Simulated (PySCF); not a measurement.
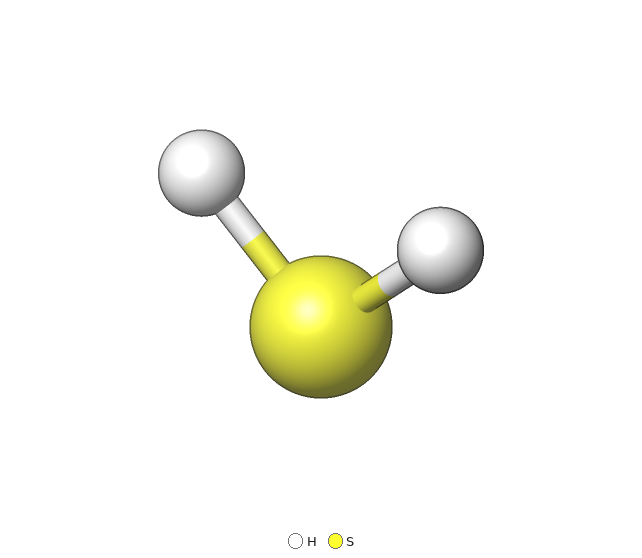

The picture comes from a calculation with PySCF.

Ball-and-stick drawing of a structure. Every bond is drawn as one stick, whatever its order.

Question: Count the atoms of each element.

Answer: H₂S, 3 atoms: 2 hydrogen and 1 sulfur.

Question: Which point group does it belong to?

Answer: C2v.

Run time: the PBE0-D4/def2-TZVP relaxation behind this (3 atoms in its input) took 8 s on 4 threads of Intel Xeon at 2.5 GHz. The host was shared with other jobs.
